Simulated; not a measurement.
Geometry relaxation of C₃H₄F₂

- system: C₃H₄F₂, SMILES CC(F)=CF
- method: B3LYP/def2-SVP, RKS

The geometry comes from this level: PBE0-D4/def2-TZVP. Figures and captions count atoms from 1; the log counts them from 0 in places.

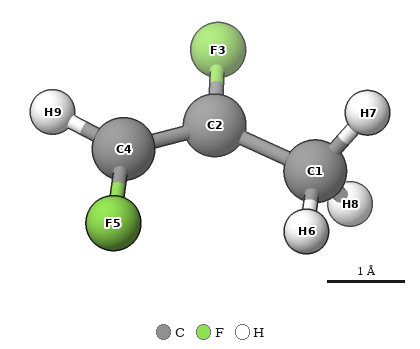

**Figure 1.** The structure as given in the input (ball-and-stick view, seen at a tilt; atoms are numbered from 1 in the order of the input). Bond lengths as drawn: C–C 1.32 to 1.48 Å, C–F 1.34 to 1.35 Å and C–H 1.08 to 1.09 Å.

Results in brief:

```tsv
quantity	value
outcome	converged
total energy	−316.136205 hartree
basis functions	90
largest force	0.002 eV/Å
SCF solution under orbital rotations	stable
dipole moment	0.65 D
hardware	1 thread of Arm Neoverse V2, 24 GiB of memory available, shared host
wall time	16 s
peak memory	0.17 GiB
```

The input:
```yaml
basis:
  gaussian:
    orbitals: def2-SVP
crystal:
  periodic: [false, false, false]
  atoms:
    - {symbol: C, position_ang: [-0.083600, -0.905600, -0.707100]}
    - {symbol: C, position_ang: [0.463600, 0.193800, 0.110900]}
    - {symbol: F, position_ang: [1.803900, 0.306600, 0.067200]}
    - {symbol: C, position_ang: [-0.190800, 1.061800, 0.864700]}
    - {symbol: F, position_ang: [-1.525900, 1.018200, 0.962800]}
    - {symbol: H, position_ang: [-1.168900, -0.934100, -0.623300]}
    - {symbol: H, position_ang: [0.324300, -1.864700, -0.376800]}
    - {symbol: H, position_ang: [0.189000, -0.770100, -1.757300]}
    - {symbol: H, position_ang: [0.276900, 1.847900, 1.441900]}
hamiltonian:
  xc: {name: B3LYP}
relax: {}
```

Command:
```bash
dft run job.yaml --threads 1 --pin off --max-ram 3480MiB --events-out events.jsonl --progress --plain --runs-dir runs
```

Output:
```
The last accepted step is kept in runs//last_step.txt (removed where the run ends without a failure and the disk answers)
Functional definition: B3LYP
  name "B3LYP"
  parameter a0 = 0.2
  parameter ax = 0.72
  parameter ac = 0.81
  exchange = (1 - a0 - ax)*slater_x + ax*b88_x + a0*exact_x
  correlation = (1 - ac)*vwn_rpa_c + ac*lyp_c
998 factors; integrals over basis functions are off by at most 3.3e-4 eV
mean field evaluation 1: about -8598.2623 eV, gradient 4.3e1 eV
mean field evaluation 2: about -8598.4316 eV, gradient 4.1e1 eV
mean field evaluation 4: about -8602.4399 eV, gradient 2.4e0 eV
mean field evaluation 8: about -8602.4888 eV, gradient 8.6e-2 eV
mean field -8602.48883001 eV, -316.1356335263 hartree, gradient 2.3e-5 eV, S^2 0.000000; 0 other end points of the search recorded, 0 dependent functions left out
the calculation of the forces begins
reference -8602.48901263 eV, -316.1356402378 hartree; 20, 20 occupied and 70, 70 virtual orbitals, 998 factors
relax step   1: F+E_penalty+E_count = -8602.48883001 eV  Δ(F+E_penalty+E_count) = +0.000e0 eV  max|allowed force component| = 5.108e-1 eV/Å  Δτ_max = 0.0000 Å  (26 SCF iters, accepted)
these checks for a lower state are left out or cut short: starts, cluster_reference, orbital_swaps, neighbouring_geometries, increment
998 factors; integrals over basis functions are off by at most 3.4e-4 eV
mean field evaluation 16: about -8602.4653 eV, gradient 9.8e-1 eV
mean field -8602.50294289 eV, -316.1361521654 hartree, gradient 1.5e-5 eV, S^2 0.000000; 0 other end points of the search recorded, 0 dependent functions left out
the calculation of the forces begins
reference -8602.50312596 eV, -316.1361588928 hartree; 20, 20 occupied and 70, 70 virtual orbitals, 998 factors
relax step   2: F+E_penalty+E_count = -8602.50294289 eV  Δ(F+E_penalty+E_count) = -1.411e-2 eV  max|allowed force component| = 1.723e-1 eV/Å  Δτ_max = 0.0138 Å  (31 SCF iters, accepted)
these checks for a lower state are left out or cut short: starts, cluster_reference, orbital_swaps, neighbouring_geometries, increment
998 factors; integrals over basis functions are off by at most 3.5e-4 eV
mean field -8602.50414863 eV, -316.1361964754 hartree, gradient 1.2e-5 eV, S^2 0.000000; 0 other end points of the search recorded, 0 dependent functions left out
the calculation of the forces begins
reference -8602.50433185 eV, -316.1362032086 hartree; 20, 20 occupied and 70, 70 virtual orbitals, 998 factors
relax step   3: F+E_penalty+E_count = -8602.50414863 eV  Δ(F+E_penalty+E_count) = -1.206e-3 eV  max|allowed force component| = 4.768e-2 eV/Å  Δτ_max = 0.0044 Å  (25 SCF iters, accepted)
these checks for a lower state are left out or cut short: starts, cluster_reference, orbital_swaps, neighbouring_geometries, increment
998 factors; integrals over basis functions are off by at most 3.5e-4 eV
mean field evaluation 32: about -8602.5042 eV, gradient 8.1e-5 eV
mean field -8602.50419189 eV, -316.1361980654 hartree, gradient 8.1e-5 eV, S^2 0.000000; 0 other end points of the search recorded, 0 dependent functions left out
the calculation of the forces begins
reference -8602.50437512 eV, -316.1362047986 hartree; 20, 20 occupied and 70, 70 virtual orbitals, 998 factors
relax step   4: F+E_penalty+E_count = -8602.50419189 eV  Δ(F+E_penalty+E_count) = -4.327e-5 eV  max|allowed force component| = 2.139e-2 eV/Å  Δτ_max = 0.0018 Å  (20 SCF iters, accepted)
these checks for a lower state are left out or cut short: starts, cluster_reference, orbital_swaps, neighbouring_geometries, increment
998 factors; integrals over basis functions are off by at most 3.5e-4 eV
mean field -8602.50420392 eV, -316.1361985072 hartree, gradient 7.5e-5 eV, S^2 0.000000; 0 other end points of the search recorded, 0 dependent functions left out
the calculation of the forces begins
reference -8602.50438713 eV, -316.1362052400 hartree; 20, 20 occupied and 70, 70 virtual orbitals, 998 factors
relax step   5: F+E_penalty+E_count = -8602.50420392 eV  Δ(F+E_penalty+E_count) = -1.202e-5 eV  max|allowed force component| = 1.765e-3 eV/Å  Δτ_max = 0.0013 Å  (20 SCF iters, accepted)
```

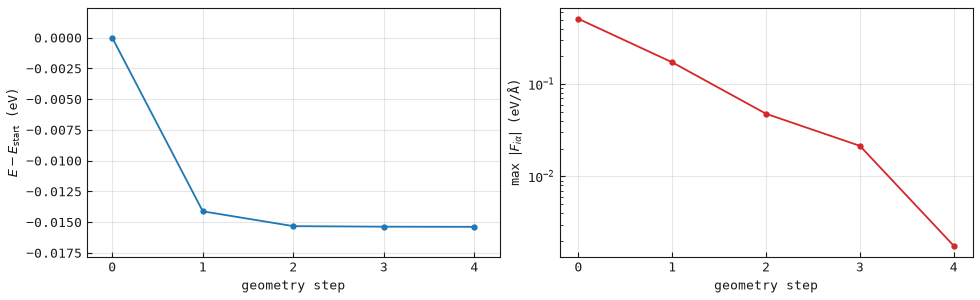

**Figure 2.** Progress of the relaxation, step by step (the first geometry is step 0 here and step 1 in the log).

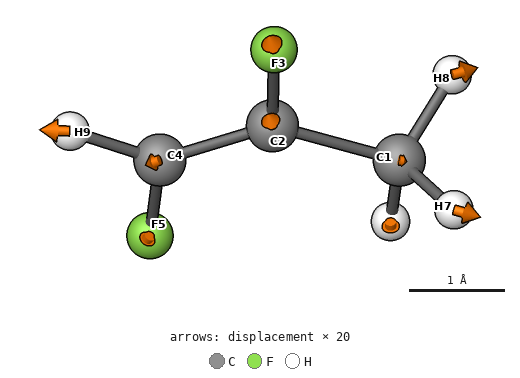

**Figure 3.** The starting structure with the displacements as orange arrows, magnified 20 times (ball-and-stick view, seen at a tilt). The two geometries are laid on each other by the best rigid fit. Over 4 geometry steps the energy falls by 0.015 eV. The largest force component goes from 0.51 to 0.0018 eV/Å. The largest move after the best rigid fit is that of H9, 0.017 Å. Largest moves by element: H 0.017 Å, F 0.014 Å, C 0.011 Å. Distances before and after: C2–C4 1.323 → 1.335 Å, C1–C2 1.476 → 1.487 Å, C4–H9 1.082 → 1.092 Å, C1–H6 1.089 → 1.098 Å. (Atoms are counted from 1 in the order of the input.)

```
998 factors; integrals over basis functions are off by at most 3.5e-4 eV
mean field -8602.50420392 eV, -316.1361985072 hartree, gradient 7.5e-5 eV, S^2 0.000000; 1 other end points of the search recorded, 0 dependent functions left out
the calculation of the forces begins
reference -8602.50438713 eV, -316.1362052400 hartree; 20, 20 occupied and 70, 70 virtual orbitals, 998 factors
Total energy: -8602.50438713 eV, -316.1362052400 hartree
Atom 0 at    -0.084714    -0.909128    -0.709802 Å, force    -0.000234    -0.001765    -0.001336 eV/Å
Atom 1 at     0.474366     0.196610     0.112168 Å, force    -0.000135     0.000675     0.000530 eV/Å
Atom 2 at     1.817058     0.309722     0.068946 Å, force     0.000024    -0.000055     0.000025 eV/Å
Atom 3 at    -0.196119     1.067737     0.869783 Å, force    -0.000320     0.001406     0.000995 eV/Å
Atom 4 at    -1.534215     1.020403     0.964721 Å, force     0.000482    -0.000480    -0.000381 eV/Å
Atom 5 at    -1.178734    -0.935627    -0.622797 Å, force     0.000566     0.000273     0.000174 eV/Å
Atom 6 at     0.325257    -1.879210    -0.381884 Å, force    -0.000233     0.000387    -0.000321 eV/Å
Atom 7 at     0.188168    -0.777694    -1.770426 Å, force    -0.000210    -0.000164     0.000520 eV/Å
Atom 8 at     0.277433     1.860986     1.452290 Å, force     0.000061    -0.000277    -0.000206 eV/Å
Dipole moment:    -0.018216    -0.105678    -0.082036 e Å
```

Trajectory as extended XYZ (Å, eV, eV/Å), 5 frames, from step=1 to step=5:
```
9
Properties=species:S:1:pos:R:3:forces:R:3 step=1 energy=-8602.48883
C    -0.0836   -0.9056   -0.7071   -0.1012   0.0305   0.0302
C     0.4636    0.1938    0.1109    0.5021  -0.1806  -0.1935
F     1.8039    0.3066    0.0672    0.2323  -0.0009  -0.0236
C    -0.1908    1.0618    0.8647   -0.5108   0.1849   0.1972
F    -1.5259    1.0182    0.9628   -0.2205   0.0137   0.0328
H    -1.1689   -0.9341   -0.6233   -0.3171  -0.0283   0.0089
H     0.3243   -1.8647   -0.3768    0.1248  -0.2943   0.0702
H     0.1890   -0.7701   -1.7573    0.0859   0.0111  -0.3115
H     0.2769    1.8479    1.4419    0.2046   0.2640   0.1893
9
Properties=species:S:1:pos:R:3:forces:R:3 step=2 energy=-8602.50294
C    -0.0844   -0.9088   -0.7095   -0.0536  -0.0075  -0.0021
C     0.4692    0.1950    0.1113    0.1723   0.0206  -0.0004
F     1.8121    0.3079    0.0675    0.0408  -0.0047  -0.0077
C    -0.1941    1.0673    0.8693   -0.1625   0.0122   0.0258
F    -1.5319    1.0229    0.9670   -0.0437   0.0001   0.0043
H    -1.1764   -0.9386   -0.6260   -0.0790  -0.0018   0.0065
H     0.3262   -1.8750   -0.3803    0.0347  -0.0825   0.0180
H     0.1901   -0.7756   -1.7667    0.0238   0.0014  -0.0871
H     0.2777    1.8587    1.4505    0.0671   0.0623   0.0426
9
Properties=species:S:1:pos:R:3:forces:R:3 step=3 energy=-8602.50415
C    -0.0848   -0.9095   -0.7101   -0.0118  -0.0112  -0.0076
C     0.4726    0.1963    0.1120    0.0477   0.0204   0.0113
F     1.8161    0.3093    0.0684   -0.0186  -0.0043  -0.0013
C    -0.1956    1.0684    0.8704   -0.0391  -0.0052  -0.0008
F    -1.5341    1.0223    0.9665    0.0118  -0.0013  -0.0020
H    -1.1791   -0.9378   -0.6249    0.0033   0.0035   0.0026
H     0.3260   -1.8791   -0.3817   -0.0012   0.0022  -0.0009
H     0.1894   -0.7778   -1.7704   -0.0010  -0.0004   0.0024
H     0.2779    1.8617    1.4528    0.0089  -0.0038  -0.0037
9
Properties=species:S:1:pos:R:3:forces:R:3 step=4 energy=-8602.50419
C    -0.0848   -0.9094   -0.7100   -0.0034  -0.0033  -0.0025
C     0.4736    0.1965    0.1121    0.0214   0.0086   0.0050
F     1.8168    0.3096    0.0687   -0.0131  -0.0020  -0.0004
C    -0.1959    1.0681    0.8701   -0.0163  -0.0040  -0.0010
F    -1.5342    1.0212    0.9656    0.0085  -0.0003  -0.0014
H    -1.1789   -0.9365   -0.6238    0.0031   0.0013   0.0008
H     0.3255   -1.8793   -0.3818   -0.0015   0.0029  -0.0008
H     0.1888   -0.7779   -1.7705   -0.0013  -0.0003   0.0029
H     0.2777    1.8614    1.4526    0.0026  -0.0028  -0.0028
9
Properties=species:S:1:pos:R:3:forces:R:3 step=5 energy=-8602.50420
C    -0.0847   -0.9091   -0.7098   -0.0002  -0.0018  -0.0013
C     0.4744    0.1966    0.1122   -0.0001   0.0007   0.0005
F     1.8171    0.3097    0.0689    0.0000  -0.0001   0.0000
C    -0.1961    1.0677    0.8698   -0.0003   0.0014   0.0010
F    -1.5342    1.0204    0.9647    0.0005  -0.0005  -0.0004
H    -1.1787   -0.9356   -0.6228    0.0006   0.0003   0.0002
H     0.3253   -1.8792   -0.3819   -0.0002   0.0004  -0.0003
H     0.1882   -0.7777   -1.7704   -0.0002  -0.0002   0.0005
H     0.2774    1.8610    1.4523    0.0001  -0.0003  -0.0002
```

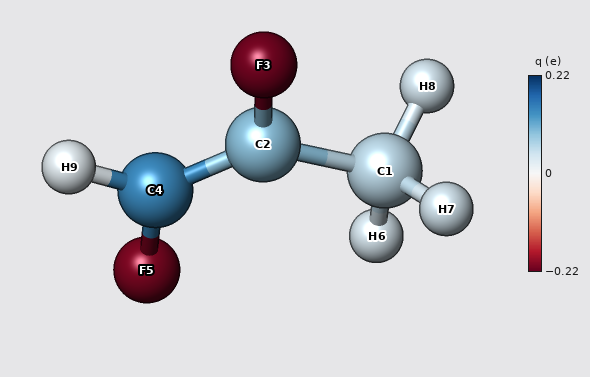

**Figure 4.** Mulliken charges, as the colour of each atom (ball-and-stick view, seen at a tilt; atoms are numbered from 1 in the order of the input). By element: C +0.06 to +0.14, F −0.21 and H +0.02 to +0.04 e.
